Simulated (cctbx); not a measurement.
# Structure factors of YAs: free atoms against the crystal

YAs (space group Fm3̄m, No. 225); a = 5.822 Å. Static structure factors of the conventional cell, from a density by PBE in GPAW (a 450 eV cutoff and 7 × 7 × 7 k-points), are set against those of free spherical atoms at the same places. The geometry is the one relaxed with PBE. The right panel gives the relative changes of the structure factors for X-rays and for electrons, without the weakest reflections.

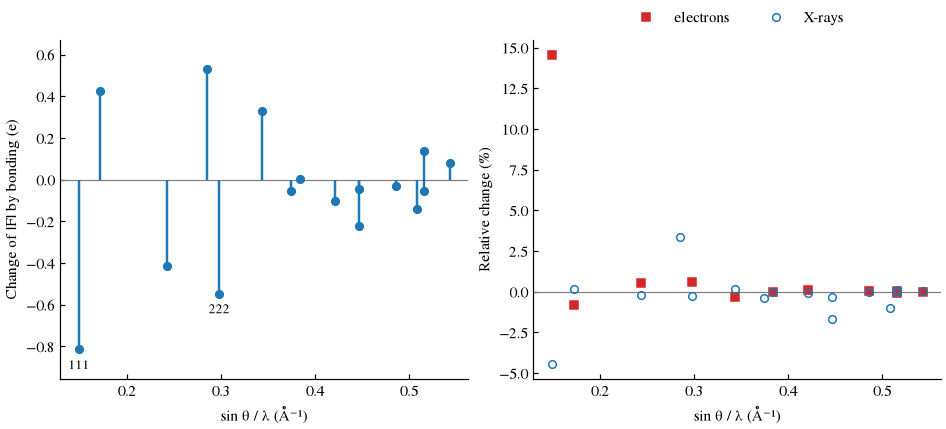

Among the reflections shown the largest change is on 111: |F| goes from 18.39 to 17.58 e, a change of −4.4 %. Electrons feel the nuclei and the electrons together, and at low angles the two nearly cancel, so the same change of density weighs more: for electrons the structure factor of 111 changes by 14.5 %, for X-rays by −4.4 %.

| reflection | d (Å) | free atoms (e) | crystal (e) | change (e) |
| --- | --- | --- | --- | --- |
| 111 | 3.361 | 18.39 | 17.58 | −0.814 |
| 200 | 2.911 | 237.14 | 237.56 | 0.426 |
| 220 | 2.058 | 213.64 | 213.22 | −0.412 |
| 311 | 1.756 | 15.63 | 16.16 | 0.529 |
| 222 | 1.681 | 197.45 | 196.90 | −0.547 |
| 400 | 1.456 | 184.96 | 185.29 | 0.328 |
| 331 | 1.336 | 13.90 | 13.84 | −0.056 |
| 420 | 1.302 | 174.78 | 174.79 | 0.005 |

Whether YAs takes this structure at room conditions isn't tested here.

Values given without a source come from calculations.

Measured cost of this study's runs, whether or not they are used above (YAs), on shared hosts:

| program | run | level | atoms | k-mesh | cutoff | hardware | wall time |
| --- | --- | --- | --- | --- | --- | --- | --- |
| GPAW | SCF and density | PBE | 2 | 7×7×7 | 450 eV | 4 MPI ranks of Arm Neoverse N1 | 8.8 s |
| cctbx | structure factors | – | – | – | – | 1 thread of Arm Neoverse N1 | 0.43 s |

Each time is that of one step. Some steps read the files of earlier runs, which need not all be listed here.
